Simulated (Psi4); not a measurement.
## Run report: Si2H8O2, interaction calculation (part 1 of 2)

System: Si2H8O2, SMILES O[SiH3].O[SiH3].
Method: SAPT2/jun-cc-pVDZ, RHF (Psi4 1.11).

The geometry comes from this level: GFN2-xTB.

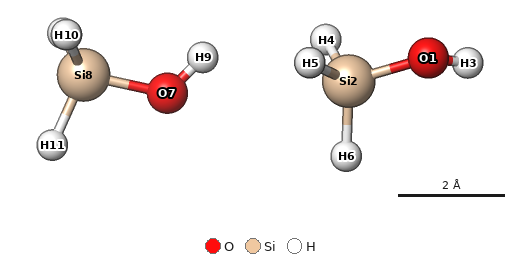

*The structure (ball-and-stick view, seen on its broad side; atoms are numbered from 1 in the order of the input).*

Bond lengths as drawn: H–O 0.95 Å, H–Si 1.45 to 1.47 Å and O–Si 1.62 Å.

### The input (calc.py)
```python
import psi4

psi4.set_memory('1600 MB')
psi4.set_num_threads(1)
psi4.set_output_file('h8o2si2.out', False)

geom = psi4.geometry("""
0 1
O      0.404080    -3.168560     1.808170
Si     0.020610    -1.690240     1.255390
H     -0.251090    -3.794560     2.102190
H     -0.828680    -1.817940     0.061380
H      1.337580    -1.160670     0.939010
H     -0.699950    -0.930620     2.273140
--
0 1
O     -0.244360     1.302940    -0.504460
Si     0.049610     2.471210    -1.593190
H     -0.155520     0.378300    -0.712940
H      1.448380     2.434910    -2.025730
H     -0.270900     3.669760    -0.834740
H     -0.809750     2.305450    -2.768210
symmetry c1
no_reorient
no_com
""")

psi4.set_options({
    'basis': 'jun-cc-pVDZ',
    'scf_type': 'df',
    'freeze_core': 'true',
    'diis_max_vecs': 3,
    'num_frozen_uocc': 2,
    'cachelevel': 0,
})

e, wfn = psi4.energy('sapt2', return_wfn=True)
print('E =', round(e, 9))
for k, v in sorted(psi4.core.scalar_variables().items()):
    print(f'{k:45s} {v:18.10f}')
```

Hardware: 1 thread of AMD EPYC (Zen 3), 176 GiB of memory available, shared host.

Launched with:
```bash
python calc.py
```

### The program's output
```
Psi4 1.11 release

   => Loading Basis Set <=

    Name: JUN-CC-PVDZ
    Role: ORBITAL
    Keyword: BASIS

   => Loading Basis Set <=

    Name: JUN-CC-PVDZ
    Role: ORBITAL
    Keyword: BASIS

  //>>>>>>>>>>>>>>>>>>>>>>>>>>>>>>>>>>>//
  //              Dimer HF             //
  //<<<<<<<<<<<<<<<<<<<<<<<<<<<<<<<<<<<//

   => Loading Basis Set <=

    Name: JUN-CC-PVDZ
    Role: ORBITAL
    Keyword: BASIS

         ---------------------------------------------------------
                                   SCF
                              RHF Reference
                        1 Threads,   1525 MiB Core
         ---------------------------------------------------------

  ==> Geometry <==

    Molecular point group: c1
    Full point group: C1

    Geometry (in Angstrom), charge = 0, multiplicity = 1:

       Center              X                  Y                   Z               Mass
    ------------   -----------------  -----------------  -----------------  -----------------
         O            0.404080000000    -3.168560000000     1.808170000000    15.994914619570
         SI           0.020610000000    -1.690240000000     1.255390000000    27.976926534650
         H           -0.251090000000    -3.794560000000     2.102190000000     1.007825032230
         H           -0.828680000000    -1.817940000000     0.061380000000     1.007825032230
         H            1.337580000000    -1.160670000000     0.939010000000     1.007825032230
         H           -0.699950000000    -0.930620000000     2.273140000000     1.007825032230
         O           -0.244360000000     1.302940000000    -0.504460000000    15.994914619570
         SI           0.049610000000     2.471210000000    -1.593190000000    27.976926534650
         H           -0.155520000000     0.378300000000    -0.712940000000     1.007825032230
         H            1.448380000000     2.434910000000    -2.025730000000     1.007825032230
         H           -0.270900000000     3.669760000000    -0.834740000000     1.007825032230
         H           -0.809750000000     2.305450000000    -2.768210000000     1.007825032230

  Running in c1 symmetry.

  Rotational constants: A =      0.98067  B =      0.02487  C =      0.02473 [cm^-1]
  Rotational constants: A =  29399.61078  B =    745.59201  C =    741.45216 [MHz]
  Nuclear repulsion =  205.811291374590496

  Charge       = 0
  Multiplicity = 1
  Electrons    = 52
  Nalpha       = 26
  Nbeta        = 26

  ==> Algorithm <==

  SCF Algorithm Type is DF.
  DIIS enabled.
  MOM disabled.
  Fractional occupation disabled.
  Guess Type is SAD.
  Energy threshold   = 1.00e-08
  Density threshold  = 1.00e-08
  Integral threshold = 1.00e-12

  ==> Primary Basis <==

  Basis Set: JUN-CC-PVDZ
    Blend: JUN-CC-PVDZ
    Number of shells: 60
    Number of basis functions: 120
    Number of Cartesian functions: 124
    Spherical Harmonics?: true
    Max angular momentum: 2

   => Loading Basis Set <=

    Name: (JUN-CC-PVDZ AUX)
    Role: JKFIT
    Keyword: DF_BASIS_SCF

  ==> Integral Setup <==

  DFHelper Memory: AOs need 0.062 GiB; user supplied 1.118 GiB.
  SCF_SUBTYPE=INCORE selected. In-core MEM_DF algorithm will be used.
  Using in-core AOs.

  ==> MemDFJK: Density-Fitted J/K Matrices <==

    J tasked:                   Yes
    K tasked:                   Yes
    wK tasked:                   No
    Memory [MiB]:              1144
    Algorithm:                 Core
    Schwarz Cutoff:           1E-12
    Mask sparsity (%):       9.4167
    Fitting Condition:        1E-10

   => Auxiliary Basis Set <=

  Basis Set: (JUN-CC-PVDZ AUX)
    Blend: JUN-CC-PVDZ-JKFIT
    Number of shells: 204
    Number of basis functions: 584
    Number of Cartesian functions: 662
    Spherical Harmonics?: true
    Max angular momentum: 3

  Minimum eigenvalue in the overlap matrix is 1.3567151040E-03.
  Reciprocal condition number of the overlap matrix is 2.1354866560E-04.
    Using symmetric orthogonalization.

  ==> Pre-Iterations <==

  SCF Guess: Superposition of Atomic Densities via on-the-fly atomic UHF (no occupation information).

   -------------------------
    Irrep   Nso     Nmo
   -------------------------
     A        120     120
   -------------------------
    Total     120     120
   -------------------------

  ==> Iterations <==

                           Total Energy        Delta E     RMS |[F,P]|

   @DF-RHF iter SAD:  -731.06497125121757   -7.31065e+02   0.00000e+00
   @DF-RHF iter   1:  -732.12533551647164   -1.06036e+00   5.28450e-03 ADIIS/DIIS
   @DF-RHF iter   2:  -732.24344236036472   -1.18107e-01   3.46604e-03 ADIIS/DIIS
   @DF-RHF iter   3:  -732.30666536787612   -6.32230e-02   3.57340e-04 ADIIS/DIIS
   @DF-RHF iter   4:  -732.30833921847159   -1.67385e-03   5.47792e-05 DIIS
   @DF-RHF iter   5:  -732.30839027760692   -5.10591e-05   1.30306e-05 DIIS
   @DF-RHF iter   6:  -732.30839343695561   -3.15935e-06   3.97710e-06 DIIS
   @DF-RHF iter   7:  -732.30839369031412   -2.53359e-07   1.95165e-06 DIIS
   @DF-RHF iter   8:  -732.30839372412674   -3.38126e-08   6.76917e-07 DIIS
   @DF-RHF iter   9:  -732.30839372970570   -5.57895e-09   1.65968e-07 DIIS
   @DF-RHF iter  10:  -732.30839373025253   -5.46834e-10   5.10131e-08 DIIS
   @DF-RHF iter  11:  -732.30839373029039   -3.78577e-11   2.48908e-08 DIIS
   @DF-RHF iter  12:  -732.30839373029619   -5.79803e-12   9.35444e-09 DIIS
  Energy and wave function converged.

  ==> Post-Iterations <==

    Orbital Energies [Eh]
    ---------------------

    Doubly Occupied:

       1A    -68.807146     2A    -68.804620     3A    -20.566516
       4A    -20.564989     5A     -6.154553     6A     -6.152040
       7A     -4.262154     8A     -4.260257     9A     -4.260041
      10A     -4.259657    11A     -4.257743    12A     -4.257536
      13A     -1.355712    14A     -1.353303    15A     -0.783717
      16A     -0.774375    17A     -0.657146    18A     -0.648705
      19A     -0.563219    20A     -0.561370    21A     -0.560215
      22A     -0.555100    23A     -0.477828    24A     -0.475541
      25A     -0.459750    26A     -0.456999

    Virtual:

      27A      0.047440    28A      0.055382    29A      0.058915
      30A      0.063556    31A      0.070362    32A      0.081747
      33A      0.082040    34A      0.114908    35A      0.170147
      36A      0.193900    37A      0.196410    38A      0.198052
      39A      0.208769    40A      0.212087    41A      0.219003
      42A      0.221352    43A      0.227710    44A      0.257374
      45A      0.266041    46A      0.295011    47A      0.299185
      48A      0.326758    49A      0.342238    50A      0.354245
      51A      0.388941    52A      0.426064    53A      0.488910
      54A      0.492738    55A      0.496280    56A      0.501821
      57A      0.575837    58A      0.590174    59A      0.599538
      60A      0.615625    61A      0.631321    62A      0.634985
      63A      0.642085    64A      0.647111    65A      0.654356
      66A      0.712462    67A      0.777429    68A      0.789977
      69A      0.817777    70A      0.891186    71A      1.033516
      72A      1.067519    73A      1.107034    74A      1.137869
      75A      1.147910    76A      1.151019    77A      1.154569
      78A      1.173579    79A      1.401305    80A      1.409475
      81A      1.425319    82A      1.452911    83A      1.470047
      84A      1.471898    85A      1.481239    86A      1.483230
      87A      1.553402    88A      1.556594    89A      1.663363
      90A      1.677536    91A      1.744888    92A      1.749766
      93A      1.754176    94A      1.795929    95A      1.808172
      96A      1.817129    97A      1.915122    98A      1.917722
      99A      1.984683   100A      1.994478   101A      2.178096
     102A      2.184941   103A      2.229281   104A      2.240381
     105A      2.264670   106A      2.267375   107A      2.310726
     108A      2.328811   109A      2.537070   110A      2.544818
     111A      3.068022   112A      3.071173   113A      3.187881
     114A      3.190702   115A      3.294179   116A      3.300389
     117A      3.480126   118A      3.505665   119A      4.051717
     120A      4.073127

    Final Occupation by Irrep:
              A
    DOCC [    26 ]
    NA   [    26 ]
    NB   [    26 ]

  @DF-RHF Final Energy:  -732.30839373029619

   => Energetics <=

    Nuclear Repulsion Energy =            205.8112913745904962
    One-Electron Energy =               -1423.6589094402720548
    Two-Electron Energy =                 485.5392243353854838
    Total Energy =                       -732.3083937302961886

Computation Completed

Properties will be evaluated at   0.000000,   0.000000,   0.000000 [a0]

Properties computed using the SCF density matrix

 Multipole Moments:

 ------------------------------------------------------------------------------------
     Multipole            Electronic (a.u.)      Nuclear  (a.u.)        Total (a.u.)
 ------------------------------------------------------------------------------------

 L = 1.  Multiply by 2.5417464519 to convert [e a0] to [Debye]
 Dipole X            :         -4.2776808            3.8378637           -0.4398171
 Dipole Y            :          5.1270412           -5.4929614           -0.3659202
 Dipole Z            :         -9.2485888            8.9470595           -0.3015293
 Magnitude           :                                                    0.6467276

 ------------------------------------------------------------------------------------

	total time  =          3 seconds =       0.05 minutes

  //>>>>>>>>>>>>>>>>>>>>>>>>>>>>>>>>>>>//
  //            Monomer A HF           //
  //<<<<<<<<<<<<<<<<<<<<<<<<<<<<<<<<<<<//

  ==> Geometry <==

    Molecular point group: c1
    Full point group: C1

    Geometry (in Angstrom), charge = 0, multiplicity = 1:

       Center              X                  Y                   Z               Mass
    ------------   -----------------  -----------------  -----------------  -----------------
         O            0.404080000000    -3.168560000000     1.808170000000    15.994914619570
         SI           0.020610000000    -1.690240000000     1.255390000000    27.976926534650
         H           -0.251090000000    -3.794560000000     2.102190000000     1.007825032230
         H           -0.828680000000    -1.817940000000     0.061380000000     1.007825032230
         H            1.337580000000    -1.160670000000     0.939010000000     1.007825032230
         H           -0.699950000000    -0.930620000000     2.273140000000     1.007825032230
      Gh(O)          -0.244360000000     1.302940000000    -0.504460000000    15.994914619570
      Gh(SI)          0.049610000000     2.471210000000    -1.593190000000    27.976926534650
      Gh(H)          -0.155520000000     0.378300000000    -0.712940000000     1.007825032230
      Gh(H)           1.448380000000     2.434910000000    -2.025730000000     1.007825032230
      Gh(H)          -0.270900000000     3.669760000000    -0.834740000000     1.007825032230
      Gh(H)          -0.809750000000     2.305450000000    -2.768210000000     1.007825032230

  Running in c1 symmetry.

  Rotational constants: A =      0.98067  B =      0.02487  C =      0.02473 [cm^-1]
  Rotational constants: A =  29399.61078  B =    745.59201  C =    741.45216 [MHz]
  Nuclear repulsion =   65.685191067548629

  Charge       = 0
  Multiplicity = 1
  Electrons    = 26
  Nalpha       = 13
  Nbeta        = 13

  ==> Iterations <==

                           Total Energy        Delta E     RMS |[F,P]|

   @DF-RHF iter SAD:  -365.50141356837264   -3.65501e+02   0.00000e+00
   @DF-RHF iter   1:  -366.06243980387296   -5.61026e-01   3.76709e-03 ADIIS/DIIS
   @DF-RHF iter   2:  -366.12119025176850   -5.87504e-02   2.49022e-03 ADIIS/DIIS
   @DF-RHF iter   3:  -366.15377895058873   -3.25887e-02   2.40824e-04 ADIIS/DIIS
   @DF-RHF iter   4:  -366.15456891376834   -7.89963e-04   3.96849e-05 DIIS
   @DF-RHF iter   5:  -366.15459496237361   -2.60486e-05   9.30377e-06 DIIS
   @DF-RHF iter   6:  -366.15459652314746   -1.56077e-06   2.79900e-06 DIIS
   @DF-RHF iter   7:  -366.15459663793558   -1.14788e-07   1.46771e-06 DIIS
   @DF-RHF iter   8:  -366.15459665605857   -1.81230e-08   4.72350e-07 DIIS
   @DF-RHF iter   9:  -366.15459665895389   -2.89532e-09   1.12690e-07 DIIS
   @DF-RHF iter  10:  -366.15459665921594   -2.62048e-10   3.09095e-08 DIIS
   @DF-RHF iter  11:  -366.15459665923538   -1.94404e-11   9.32371e-09 DIIS
  Energy and wave function converged.

  ==> Post-Iterations <==

    Final Occupation by Irrep:
              A
    DOCC [    13 ]
    NA   [    13 ]
    NB   [    13 ]

  @DF-RHF Final Energy:  -366.15459665923538

   => Energetics <=

    Nuclear Repulsion Energy =             65.6851910675486295
    One-Electron Energy =                -637.4698953925314981
    Two-Electron Energy =                 205.6301076657474312
    Total Energy =                       -366.1545966592353807

Computation Completed

Properties will be evaluated at   0.000000,   0.000000,   0.000000 [a0]

Properties computed using the SCF density matrix

 Multipole Moments:

 ------------------------------------------------------------------------------------
     Multipole            Electronic (a.u.)      Nuclear  (a.u.)        Total (a.u.)
 ------------------------------------------------------------------------------------

 L = 1.  Multiply by 2.5417464519 to convert [e a0] to [Debye]
 Dipole X            :         -6.4077448            5.8185423           -0.5892025
 Dipole Y            :        107.1453559         -107.1770077           -0.0316518
 Dipole Z            :        -70.6192045           70.7070132            0.0878086
 Magnitude           :                                                    0.5965499

 ------------------------------------------------------------------------------------

	total time  =          2 seconds =       0.03 minutes

  //>>>>>>>>>>>>>>>>>>>>>>>>>>>>>>>>>>>//
  //            Monomer B HF           //
  //<<<<<<<<<<<<<<<<<<<<<<<<<<<<<<<<<<<//

  ==> Geometry <==

    Molecular point group: c1
    Full point group: C1

    Geometry (in Angstrom), charge = 0, multiplicity = 1:
```

The Psi4 run behind this (12 atoms in its input) took 15 s on one thread of AMD EPYC 7R43 (Zen 3). The machine was shared, so the time is rough.
